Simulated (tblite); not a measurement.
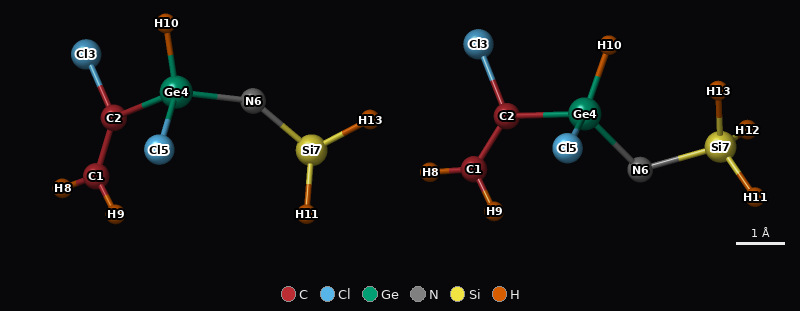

Two geometries of C2H6Cl2GeNSi (multiplicity 2), drawn at one scale. One is the start of a relaxation, the other its converged end. Style: ball-and-stick. Shown face on.

All numbers below come from tblite, GFN2-xTB geometry optimisation, gas phase. 

Question: Which one is relaxed?

Answer: The left one is the relaxed one. The energy falls by 55.3 kJ/mol in 92 geometry steps. The largest move after the best rigid fit is that of N6, 1.60 Å. By element the largest moves are N 1.60 Å, H 1.38 Å, Ge 0.66 Å, C 0.50 Å, Cl 0.36 Å, Si 0.25 Å. Among the contacts that change: Ge4–N6 1.850 → 1.754 Å, N6–Si7 1.787 → 1.692 Å, C2–Ge4 1.915 → 2.006 Å, Ge4–Cl5 2.187 → 2.117 Å. Bond angles that change, for instance: Ge4–N6–Si7 111.5° → 148.1°, N6–Ge4–H10 114.0° → 108.6°, Cl3–C2–Ge4 117.3° → 112.0°. Among other motions, groups turn about N6–Si7 by about 145°, Ge4–N6 by about 140°, C2–Ge4 by about 20°.

The GFN2-xTB geometry optimisation behind this (13 atoms in its input) needed 0.97 s on one thread of Arm Neoverse V1, with a peak memory of 0.18 GiB. The host was shared, so the time is rough.
